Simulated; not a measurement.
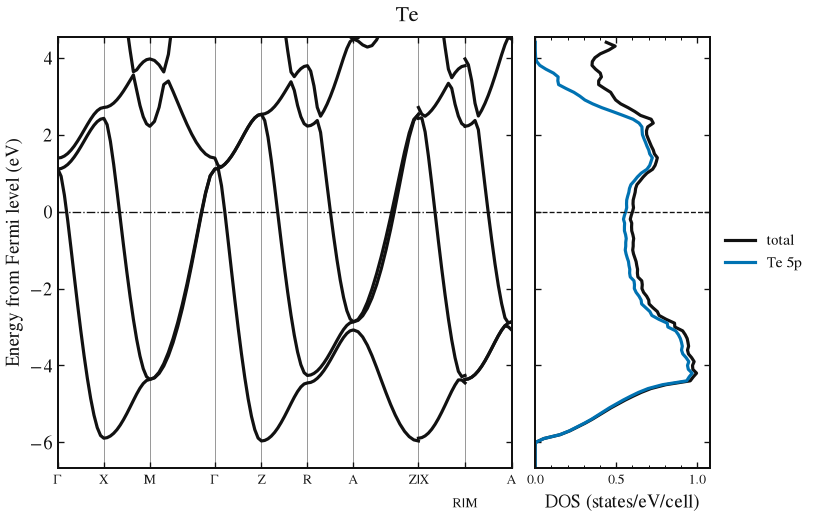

Band structure and density of states. Energies are counted from the Fermi level. The partial curves are projected on Löwdin-orthogonalised atomic shells.

**What lattice type does the k path imply?**

A primitive tetragonal lattice: the path Γ–X–M–Γ–Z–R–A–Z|X–R|M–A runs through the special points of its Brillouin zone.

System: Te, space group P4/mmm (No. 123), 1 atom in the cell.

Level of theory: DFT PBE, scalar-relativistic, plane waves, PAW, no spin polarisation, 16×16×18 k mesh, Gaussian smearing of 0.1 eV.

**Does this material conduct, going by its bands?**

A metal: 3 bands cross the Fermi level along this path.

**Which states dominate at the Fermi level?**

By projected weight, the states within 0.3 eV of the Fermi level are Te 5p almost alone.

**What is the density of states at the Fermi level?**

The density of states at the Fermi level is about 0.6 per eV and cell (mean within 0.25 eV).

**On which lines of the path do bands cross the Fermi level?**

Bands cross the Fermi level on every line of the path.

The structure is an invented one, so it need not be a known or stable phase.

The PBE single point behind this took 43 s on one thread of Arm Neoverse N1, with a peak memory of 0.49 GiB. Launch command: `dft run input.yaml --threads 1 --pin off --max-ram 2560MiB --backend cpu --events-out ev --progress --plain --runs-dir out`. The host was shared, so the time is rough. The program was a development build.
